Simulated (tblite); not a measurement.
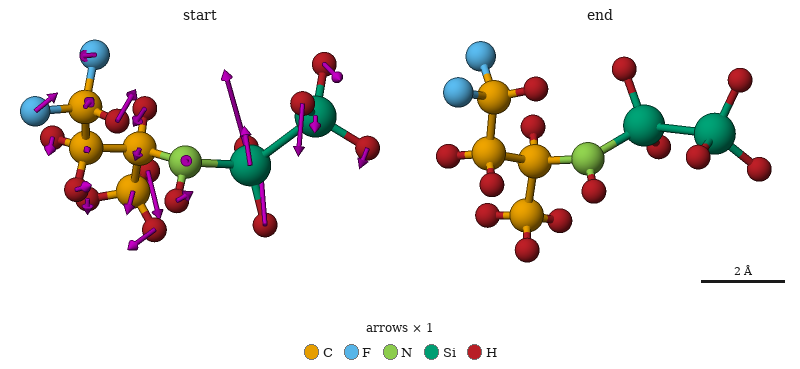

The structure of C4H13F2NSi2 before (left) and after (right) a relaxation, at one scale. The purple arrows give the displacements, at their true length.

The picture is a ball-and-stick view, seen from a free direction.

Computed with GFN2-xTB geometry optimisation, gas phase in tblite 0.8.0. 

**Describe what moved and what it gained.**

Over 216 geometry steps the energy falls by 0.887 eV. The largest move after the best rigid fit is that of an H atom, 2.45 Å. Largest moves by element: H 2.45 Å, Si 1.00 Å, F 0.84 Å, C 0.64 Å, N 0.40 Å. Some distances before and after: Si–Si 2.212 → 2.299 Å, N–Si 1.791 → 1.723 Å, H–N 1.052 → 1.009 Å, C–F 1.400 → 1.358 Å. Among the angles between lasting bonds that change: Si–N–H 109.0° → 119.5°, C–N–Si 113.3° → 123.4°, N–Si–H 112.7° → 103.9°. Among other motions, groups turn about C–C by about 45°, Si–Si by about 35°.

Cost: the GFN2-xTB geometry optimisation behind this (22 atoms in its input) took 3.9 s (wall time) on one thread of Arm Neoverse N1, with a peak memory of 0.18 GiB. The host was shared with other jobs, which can slow a run.
